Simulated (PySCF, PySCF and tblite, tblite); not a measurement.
**C6H10Cl2O: a path driven as ring inversion, and NMR exchange**

Aim: the barrier and rate of ring inversion in C6H10Cl2O (`Cl[C@@H]1CC[C@H](Cl)COC1`), and what it does to NMR lines.

Computed with tblite 0.8.0 (tight binding) and PySCF 2.14.0 (DFT, with response routines of our own); each step states its level. Atoms count from 0 throughout.

## 1. The molecule as given

19 atoms, charge 0, multiplicity 1; geometry from: force field or distance geometry start.

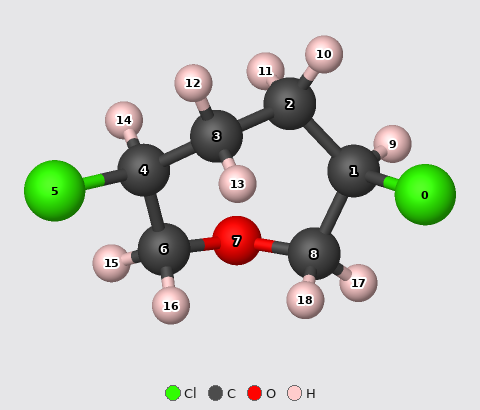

The starting geometry (chlorine green, carbon dark grey, oxygen red, hydrogen pink), atoms numbered.

## 2. GFN2-xTB relaxation, start minimum

Job settings and geometry (Å):

```
{"job": {"xc": "GFN2-xTB", "basis": "xTB", "kind": "relax"}, "charge": 0, "multiplicity": 1}
Cl    -2.586000    -0.337300     1.557200
C     -1.720300     0.188200     0.070500
C     -0.947400    -1.004500    -0.520200
C      0.380900    -1.315600     0.137700
C      1.532800    -0.476400    -0.396600
Cl     3.080800    -1.099400     0.241900
C      1.434000     1.024800    -0.104600
O      0.203300     1.605900    -0.524000
C     -0.856300     1.405300     0.412500
H     -2.496200     0.475800    -0.630800
H     -1.597900    -1.895300    -0.488900
H     -0.791000    -0.811800    -1.589400
H      0.598200    -2.377800    -0.048200
H      0.312900    -1.227600     1.233300
H      1.576200    -0.603700    -1.488600
H      2.220900     1.546900    -0.639200
H      1.607600     1.240100     0.964400
H     -1.497500     2.295800     0.365900
H     -0.464800     1.375900     1.439600
```

Command:

```sh
$ OMP_NUM_THREADS=1 python ens_run.py task.json out
```

One launch serves the whole session.

The log of the run:

```text
step      E/eV     max force
  0    -846.89481    0.912
  1    -846.93076    0.383
  2    -846.94078    0.222
  3    -846.95123    0.259
  4    -846.95824    0.296
  5    -846.96303    0.173
  6    -846.96564    0.105
  7    -846.96730    0.087
  8    -846.96833    0.083
  9    -846.96913    0.069
 10    -846.96988    0.073
 11    -846.97057    0.063
 12    -846.97112    0.057
 13    -846.97150    0.046
 14    -846.97180    0.048
 15    -846.97209    0.042
 16    -846.97239    0.049
 17    -846.97270    0.041
 18    -846.97297    0.048
 19    -846.97319    0.037
 20    -846.97337    0.029
 21    -846.97353    0.038
 22    -846.97369    0.039
 23    -846.97385    0.035
 24    -846.97396    0.027
 25    -846.97402    0.016
 26    -846.97407    0.016
 27    -846.97411    0.018
 28    -846.97415    0.017
 29    -846.97418    0.014
 30    -846.97420    0.013
 31    -846.97423    0.013
 32    -846.97426    0.014
 33    -846.97428    0.011
 34    -846.97429    0.008
 35    -846.97430    0.008
 36    -846.97431    0.008
 37    -846.97432    0.006
 38    -846.97432    0.006
 39    -846.97433    0.005
 40    -846.97433    0.006
 41    -846.97433    0.004
 42    -846.97433    0.003
```

Wall time 0.57 s (1 thread of Arm Neoverse N1, shared host).

Gain 0.080 eV; displacement 0.05 Å root mean square.

## 3. Relaxed scan, ring torsion 5 driven

Job settings and geometry (Å):

```
{"job": {"xc": "GFN2-xTB", "basis": "xTB", "coordinate": [["t", [6, 7, 8, 1], 1.0]], "kind": "drive"}, "charge": 0, "multiplicity": 1}
Cl    -2.532774    -0.344062     1.569131
C     -1.718535     0.174888     0.058032
C     -0.949745    -0.998338    -0.539859
C      0.375775    -1.308660     0.160347
C      1.513819    -0.479219    -0.422188
Cl     3.074837    -1.076755     0.216811
C      1.431151     1.015044    -0.094873
O      0.218184     1.609159    -0.485367
C     -0.855174     1.404019     0.398437
H     -2.523933     0.455224    -0.624983
H     -1.596453    -1.876201    -0.501779
H     -0.757860    -0.771249    -1.591190
H      0.617108    -2.363046     0.015308
H      0.287454    -1.135062     1.234147
H      1.555954    -0.619022    -1.506027
H      2.213007     1.548403    -0.642507
H      1.599361     1.157858     0.982177
H     -1.477806     2.301892     0.339500
H     -0.484173     1.314379     1.427421
```

The log of the run:

```text
point  coordinate     E/eV
  0    -79.400     -846.95971
  1    -66.000     -846.96270
  2    -53.000     -846.95929
  3    -40.000     -846.93218
  4    -26.800     -846.89216
  5    -13.500     -846.85629
  6     -0.100     -846.83455
  7     13.200     -846.82860
  8     26.500     -846.83136
  9     39.700     -846.83878
 10     52.700     -846.83296
 11     66.100     -846.82455
 12     79.900     -846.85745
 13     92.700     -846.90412
```

Wall time 7.9 s (1 thread of Arm Neoverse N1, shared host).

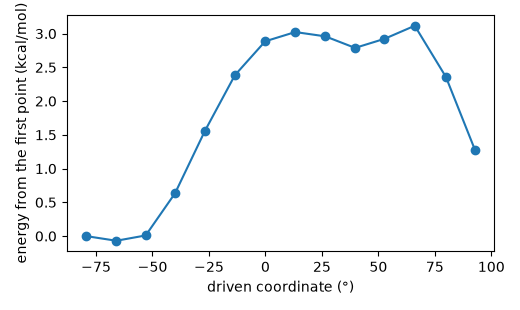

Energy along the scan.

## 4. Relaxed scan, ring torsion 1 driven

Job settings and geometry (Å):

```
{"job": {"xc": "GFN2-xTB", "basis": "xTB", "coordinate": [["t", [1, 2, 3, 4], 1.0]], "kind": "drive"}, "charge": 0, "multiplicity": 1}
Cl    -2.141336    -0.159597     1.853157
C     -1.688008     0.216876     0.161067
C     -1.062437    -1.018015    -0.476877
C      0.332969    -1.354588     0.053028
C      1.384196    -0.384992    -0.477671
Cl     2.988057    -1.180774    -0.534076
C      1.525534     0.884766     0.377108
O      0.341016     1.297924     1.004237
C     -0.786624     1.458216     0.182273
H     -2.622829     0.464764    -0.349418
H     -1.723842    -1.866274    -0.293445
H     -1.015273    -0.860130    -1.558202
H      0.591026    -2.363787    -0.271200
H      0.329492    -1.335764     1.143781
H      1.160458    -0.130657    -1.518045
H      1.935182     1.695264    -0.245406
H      2.216247     0.697780     1.203208
H     -0.503493     1.720187    -0.845639
H     -1.354754     2.291158     0.610236
```

The log of the run:

```text
point  coordinate     E/eV
  0    -61.200     -846.86826
  1    -48.200     -846.76436
  2    -34.900     -846.62970
  3    -20.000     -846.61947
  4     -6.900     -846.83521
  5      6.800     -846.83561
  6     20.300     -846.85288
  7     33.500     -846.86363
  8     46.400     -846.83778
  9     59.500     -846.76721
 10     73.100     -846.68424
 11     85.800     -846.66126
```

Run time: 8.9 s. Hardware: 1 thread of Arm Neoverse N1, shared host.

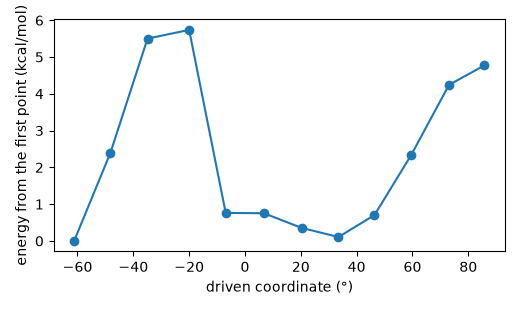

Energy along the scan.

## 5. Relaxed scan, ring torsion 4 driven

Job settings and geometry (Å):

```
{"job": {"xc": "GFN2-xTB", "basis": "xTB", "coordinate": [["t", [4, 6, 7, 8], 1.0]], "kind": "drive"}, "charge": 0, "multiplicity": 1}
Cl    -1.897509     0.416203     2.050141
C     -1.568019     0.122498     0.306727
C     -0.759982    -1.177155     0.135638
C      0.393822    -1.065525    -0.861308
C      1.562419    -0.223637    -0.341630
Cl     2.741204    -1.290910     0.489233
C      1.171126     0.850917     0.678632
O      0.282839     1.824093     0.191118
C     -0.957067     1.383294    -0.309351
H     -2.556078     0.007811    -0.147115
H     -0.358487    -1.497519     1.097995
H     -1.437270    -1.962454    -0.203837
H      0.034846    -0.645036    -1.802363
H      0.760364    -2.070230    -1.079214
H      2.105746     0.227320    -1.175469
H      2.062418     1.416332     0.963259
H      0.772772     0.371795     1.580908
H     -0.887112     1.223592    -1.396697
H     -1.640622     2.222393    -0.143188
```

The log of the run:

```text
point  coordinate     E/eV
  0     44.500     -846.72871
  1     30.700     -846.70837
  2     16.600     -846.70317
  3      2.300     -846.72613
  4    -11.600     -846.77406
  5    -25.500     -846.82406
  6    -39.100     -846.85643
  7    -52.700     -846.85935
  8    -66.400     -846.83153
  9    -80.400     -846.86202
```

Wall time 8 s (1 thread of Arm Neoverse N1, shared host).

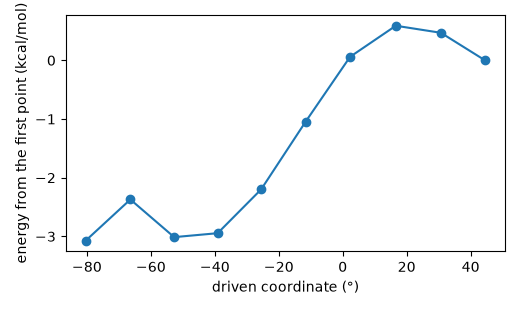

Energy along the scan.

## 6. Relaxed scan, ring torsion 2 driven

Job settings and geometry (Å):

```
{"job": {"xc": "GFN2-xTB", "basis": "xTB", "coordinate": [["t", [2, 3, 4, 6], 1.0]], "kind": "drive"}, "charge": 0, "multiplicity": 1}
Cl    -3.127743     0.736320    -0.220201
C     -1.363522     0.439897    -0.218619
C     -1.108390    -1.056454    -0.070697
C      0.382464    -1.403752     0.076525
C      1.281389    -0.452324    -0.706450
Cl     2.899642    -1.199472    -0.890804
C      1.430460     0.908610     0.020715
O      0.603232     1.015082     1.150008
C     -0.752085     1.293665     0.894690
H     -1.014756     0.790553    -1.193253
H     -1.646677    -1.427872     0.802415
H     -1.518226    -1.553538    -0.952246
H      0.541740    -2.422965    -0.276707
H      0.676526    -1.357947     1.125733
H      0.916277    -0.324974    -1.727997
H      1.250624     1.736476    -0.677939
H      2.446374     1.002500     0.411786
H     -0.881462     2.355349     0.633036
H     -1.264696     1.101660     1.840510
```

The log of the run:

```text
point  coordinate     E/eV
  0     64.100     -846.82632
  1     51.000     -846.73843
  2     37.400     -846.77590
  3     24.200     -846.74424
  4     10.500     -846.69257
  5     -3.400     -846.71566
  6    -16.600     -846.73345
  7    -29.800     -846.73796
  8    -43.000     -846.72668
  9    -56.500     -846.71949
 10    -69.400     -846.73156
```

Run time: 8.8 s. Hardware: 1 thread of Arm Neoverse N1, shared host.

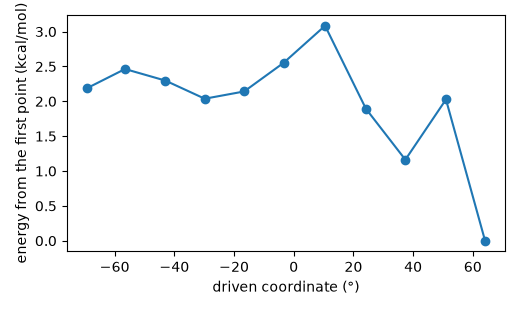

Energy along the scan.

## 7. Nudged elastic band, leg 4

Job settings and geometry (Å):

```
{"job": {"xc": "GFN2-xTB", "basis": "xTB", "kind": "neb"}, "charge": 0, "multiplicity": 1}
Cl    -2.141336    -0.159597     1.853157
C     -1.688008     0.216876     0.161067
C     -1.062437    -1.018015    -0.476877
C      0.332969    -1.354588     0.053028
C      1.384196    -0.384992    -0.477671
Cl     2.988057    -1.180774    -0.534076
C      1.525534     0.884766     0.377108
O      0.341016     1.297924     1.004237
C     -0.786624     1.458216     0.182273
H     -2.622829     0.464764    -0.349418
H     -1.723842    -1.866274    -0.293445
H     -1.015273    -0.860130    -1.558202
H      0.591026    -2.363787    -0.271200
H      0.329492    -1.335764     1.143781
H      1.160458    -0.130657    -1.518045
H      1.935182     1.695264    -0.245406
H      2.216247     0.697780     1.203208
H     -0.503493     1.720187    -0.845639
H     -1.354754     2.291158     0.610236
```

The log of the run:

```text
image   E - E0 / eV
  0       0.0000
  1       0.1136
  2       0.3244
  3       0.2488
  4       0.1023
  5       0.0644
  6       0.0429
```

It took 4 s on 1 thread of Arm Neoverse N1, shared host; peak memory 0.19 GiB.

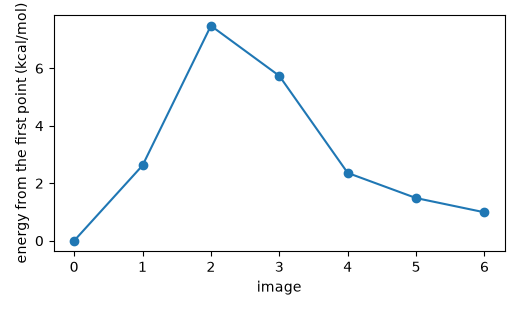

Energy along the band.

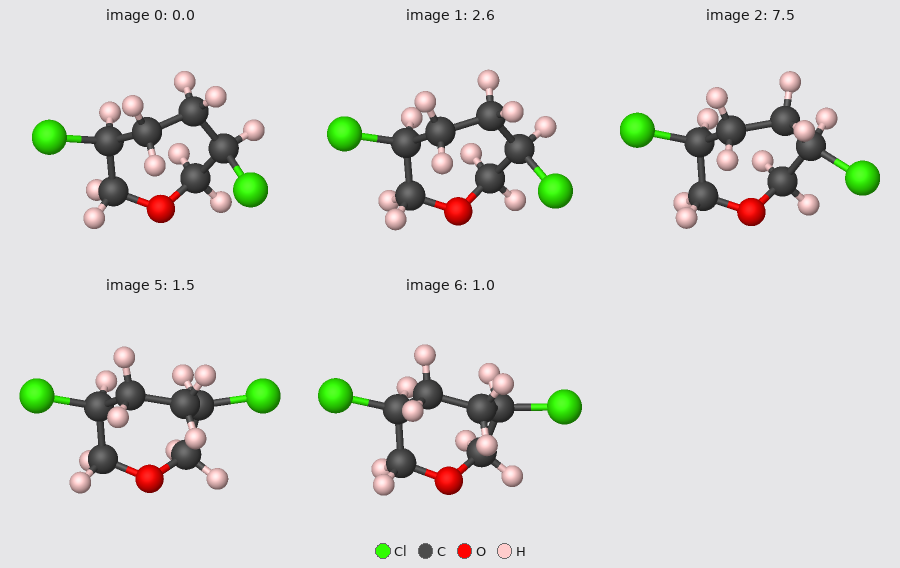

Images along the band, with energies in kcal/mol.

## 8. Saddle search, leg 4

Job settings and geometry (Å):

```
{"job": {"xc": "GFN2-xTB", "basis": "xTB", "kind": "saddle"}, "charge": 0, "multiplicity": 1}
Cl    -2.853581     0.270857     1.326985
C     -1.662567     0.273962    -0.022663
C     -1.073910    -1.146512    -0.156828
C      0.449255    -1.382728    -0.081086
C      1.336461    -0.251374    -0.577887
Cl     2.954935    -0.889007    -1.001785
C      1.532984     0.806548     0.510034
O      0.322921     1.193221     1.109810
C     -0.714836     1.462962     0.206649
H     -2.262914     0.503617    -0.907335
H     -1.508562    -1.757297     0.635874
H     -1.439266    -1.553380    -1.100547
H      0.658013    -2.271822    -0.680160
H      0.740543    -1.601936     0.946852
H      0.948667     0.182994    -1.502699
H      2.058080     1.679958     0.094928
H      2.133457     0.390560     1.323689
H     -0.319437     1.805920    -0.758071
H     -1.300240     2.283457     0.634239
```

The log of the run:

```text
step      E/eV     max force
  0    -846.58298   0.0788
  1    -846.58268   0.0619
  2    -846.58367   0.1108
  3    -846.58312   0.0539
  4    -846.58425   0.0468
  5    -846.58717   0.0633
  6    -846.59186   0.0553
  7    -846.60360   0.0901
  8    -846.61526   0.0875
  9    -846.62282   0.1103
 10    -846.62729   0.1703
 11    -846.63067   0.0382
 12    -846.63093   0.0127
 13    -846.63096   0.0033
lowest wavenumbers (cm-1): -95.1 77.0 130.8 222.6 244.5 282.0
```

Run time: 11 s. Hardware: 1 thread of Arm Neoverse N1, shared host; peak memory 0.19 GiB.

Point group C1; 1 imaginary mode, 95i cm⁻¹, carried by Cl0, C2, C8. It was not shown to link both ends.

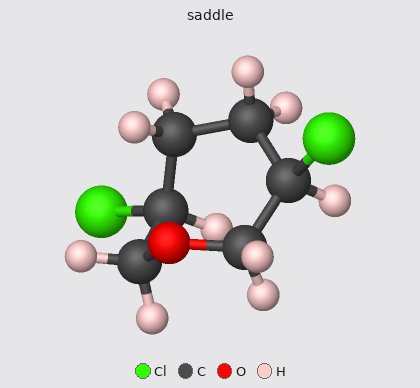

The saddle point.

## 9. Saddle search, leg 4

Job settings and geometry (Å):

```
{"job": {"xc": "GFN2-xTB", "basis": "xTB", "kind": "saddle"}, "charge": 0, "multiplicity": 1}
Cl    -3.176676     0.345729     0.653407
C     -1.575725     0.311148    -0.176726
C     -1.069419    -1.137771    -0.045996
C      0.451799    -1.402775    -0.041690
C      1.283591    -0.275745    -0.637689
Cl     2.828258    -0.885924    -1.274072
C      1.548780     0.768795     0.450550
O      0.382736     1.004045     1.196029
C     -0.681114     1.442360     0.396261
H     -1.800343     0.542593    -1.223804
H     -1.461459    -1.529737     0.894219
H     -1.530296    -1.739089    -0.836151
H      0.630579    -2.322589    -0.604877
H      0.785811    -1.550643     0.989342
H      0.764512     0.171559    -1.486481
H      1.903189     1.705478    -0.005258
H      2.288602     0.406150     1.169834
H     -0.290327     2.041755    -0.444405
H     -1.282498     2.104659     1.027506
```

The log of the run:

```text
step      E/eV     max force
  0    -846.61947   0.2272
  1    -846.64076   0.1517
  2    -846.63997   0.2189
  3    -846.63532   0.2019
  4    -846.63050   0.2486
  5    -846.62602   0.1288
  6    -846.63093   0.0288
  7    -846.63096   0.0054
  8    -846.63097   0.0014
lowest wavenumbers (cm-1): -95.3 76.6 130.8 222.6 244.5 282.1
```

Wall time 7.6 s (1 thread of Arm Neoverse N1, shared host); peak memory 0.19 GiB.

Point group C1; 1 imaginary mode, 95i cm⁻¹, carried by Cl0, C2, C8. It was not shown to link both ends.

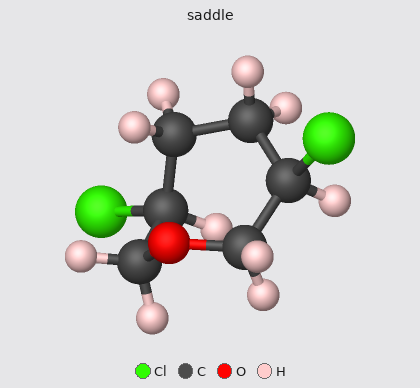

The saddle point.

## 10. Nudged elastic band, leg 5

Job settings and geometry (Å):

```
{"job": {"xc": "GFN2-xTB", "basis": "xTB", "kind": "neb"}, "charge": 0, "multiplicity": 1}
Cl    -3.264081     0.364203     0.079635
C     -1.509592     0.249931    -0.265721
C     -0.975930    -1.060046     0.304743
C      0.390560    -1.444560    -0.287137
C      1.257627    -0.237586    -0.630306
Cl     2.869060    -0.806192    -1.160349
C      1.469516     0.734863     0.532437
O      0.282152     1.106195     1.189381
C     -0.789062     1.472052     0.358915
H     -1.440045     0.255378    -1.355790
H     -0.898570    -0.949714     1.386967
H     -1.686495    -1.860110     0.095173
H      0.247238    -2.022599    -1.202358
H      0.921072    -2.076118     0.426788
H      0.845291     0.293830    -1.491741
H      1.991807     1.626944     0.153019
H      2.087807     0.270048     1.304358
H     -0.458791     2.163137    -0.427907
H     -1.480063     2.004581     1.016781
```

The log of the run:

```text
image   E - E0 / eV
  0       0.0000
  1       0.0247
  2       0.0712
  3       0.1438
  4       0.1625
  5       0.1411
  6       0.1247
```

It took 5.4 s on 1 thread of Arm Neoverse N1, shared host; peak memory 0.19 GiB.

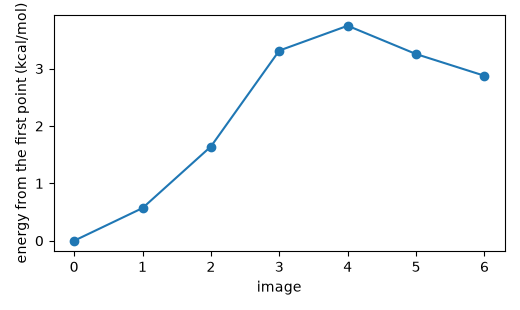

Energy along the band.

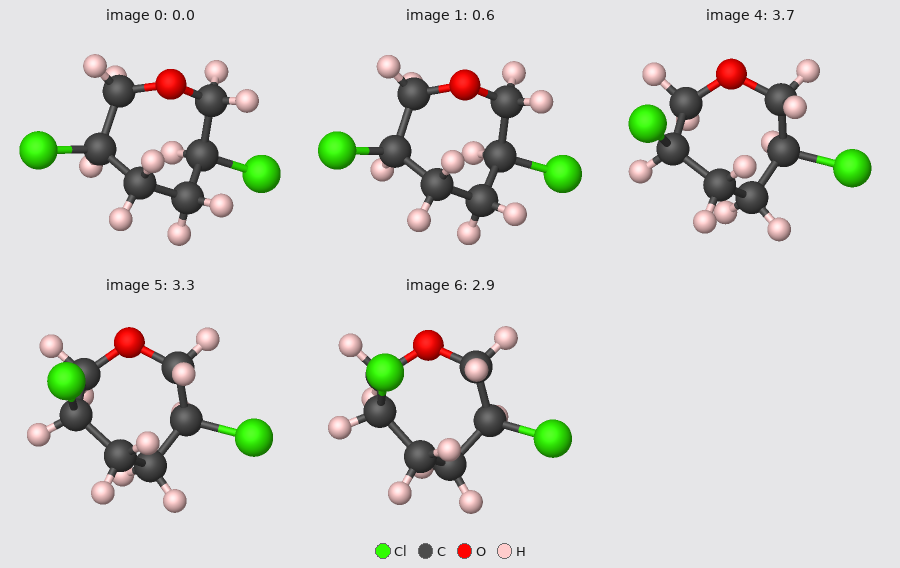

Images along the band, with energies in kcal/mol.

## 11. Saddle search, leg 5

Job settings and geometry (Å):

```
{"job": {"xc": "GFN2-xTB", "basis": "xTB", "kind": "saddle"}, "charge": 0, "multiplicity": 1}
Cl    -2.701413     0.368394     1.524385
C     -1.653561     0.138733     0.088892
C     -0.805698    -1.111837     0.298256
C      0.347664    -1.199861    -0.702529
C      1.467831    -0.165453    -0.480472
Cl     3.030680    -1.020389    -0.256337
C      1.308265     0.737760     0.743450
O      0.228281     1.653872     0.707784
C     -0.835192     1.409300    -0.169108
H     -2.335817     0.003975    -0.755684
H     -0.421787    -1.126439     1.317696
H     -1.443055    -1.990015     0.181464
H     -0.049229    -1.087702    -1.713710
H      0.776330    -2.200462    -0.633194
H      1.613942     0.449321    -1.372118
H      2.208444     1.356339     0.838157
H      1.237294     0.120558     1.648849
H     -0.489471     1.381749    -1.213355
H     -1.483508     2.282157    -0.052427
```

The log of the run:

```text
step      E/eV     max force
  0    -846.70194   0.0130
  1    -846.70336   0.0495
  2    -846.70293   0.0129
  3    -846.70361   0.0241
  4    -846.70353   0.0245
  5    -846.70359   0.0024
lowest wavenumbers (cm-1): -35.3 103.4 161.6 209.8 237.2 256.1
```

Run time: 5.8 s. Hardware: 1 thread of Arm Neoverse N1, shared host; peak memory 0.19 GiB.

Point group C1; 1 imaginary mode, 35i cm⁻¹, carried by Cl0, Cl5, C3, O7. Steps downhill from it reached both ends.

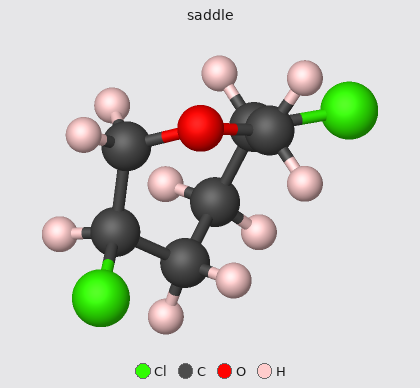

The saddle point.

## 12. Nudged elastic band, leg 6

Job settings and geometry (Å):

```
{"job": {"xc": "GFN2-xTB", "basis": "xTB", "kind": "neb"}, "charge": 0, "multiplicity": 1}
Cl    -1.861852     0.445990     2.074554
C     -1.567557     0.138217     0.326875
C     -0.771825    -1.168333     0.148687
C      0.372080    -1.068592    -0.860912
C      1.553809    -0.238882    -0.352975
Cl     2.715345    -1.313971     0.492053
C      1.177951     0.854191     0.653370
O      0.293296     1.826333     0.157350
C     -0.961674     1.390809    -0.310474
H     -2.565250     0.027004    -0.106375
H     -0.361919    -1.490536     1.106974
H     -1.459279    -1.948472    -0.182172
H      0.008145    -0.643937    -1.798155
H      0.726457    -2.076928    -1.082499
H      2.103870     0.192161    -1.192894
H      2.075323     1.417274     0.923270
H      0.782140     0.391238     1.564999
H     -0.917930     1.223573    -1.398137
H     -1.636038     2.235553    -0.134261
```

The log of the run:

```text
image   E - E0 / eV
  0       0.0000
  1       0.0065
  2       0.0174
  3       0.0222
  4       0.0195
  5       0.0088
  6       0.0015
```

It took 3.1 s on 1 thread of Arm Neoverse N1, shared host; peak memory 0.19 GiB.

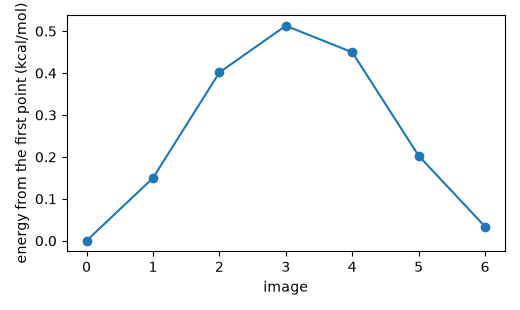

Energy along the band.

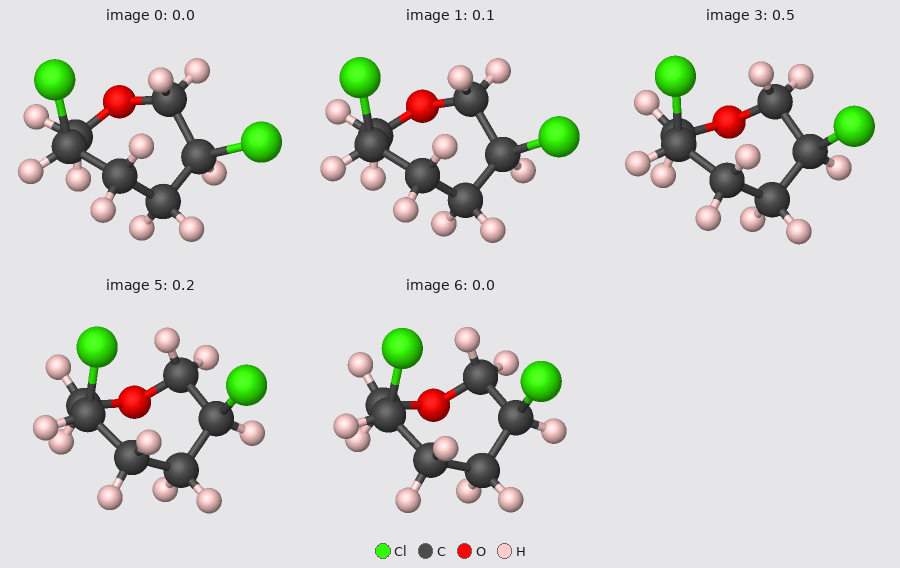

Images along the band, with energies in kcal/mol.

[end of part 1 of 3]
